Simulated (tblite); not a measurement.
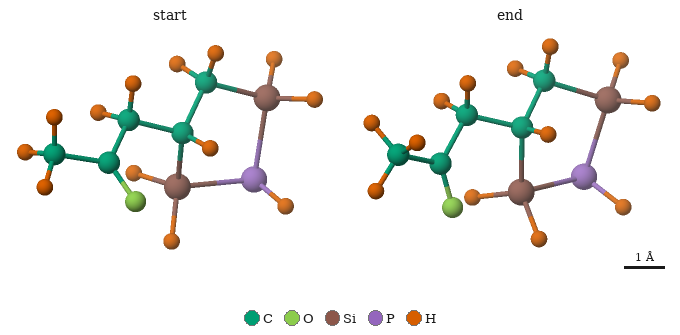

The structure of C₅H₁₃OPSi₂ before (left) and after (right) a relaxation, at one scale.

A ball-and-stick model, seen from a free direction.

All numbers below come from GFN2-xTB geometry optimisation, gas phase (tblite). 

Q: Summarise the run.

A: The largest move after the best rigid fit is that of the O atom, 1.29 Å. Largest moves by element: O 1.29 Å, H 0.94 Å, C 0.48 Å, Si 0.43 Å, P 0.27 Å. Near-neighbour distances that change, for instance: O–Si 3.472 → 2.487 Å, H–P 1.414 → 1.376 Å, C–Si 1.875 → 1.912 Å, P–Si 2.234 → 2.270 Å. Among the angles between lasting bonds that change: P–Si–H 107.9° → 115.3°, H–Si–H 111.6° → 116.8°, P–Si–H 108.1° → 103.1°. Among other motions, torsion angles change about C–C by about 35°, P–Si by about 25°, C–C by about 25°. After 192 geometry steps the energy has fallen by 0.287 eV.

The GFN2-xTB geometry optimisation behind this (22 atoms in its input) took 7.5 s on one thread of Intel Xeon at 2.5 GHz, with a peak memory of 0.18 GiB. The host was shared with other jobs.
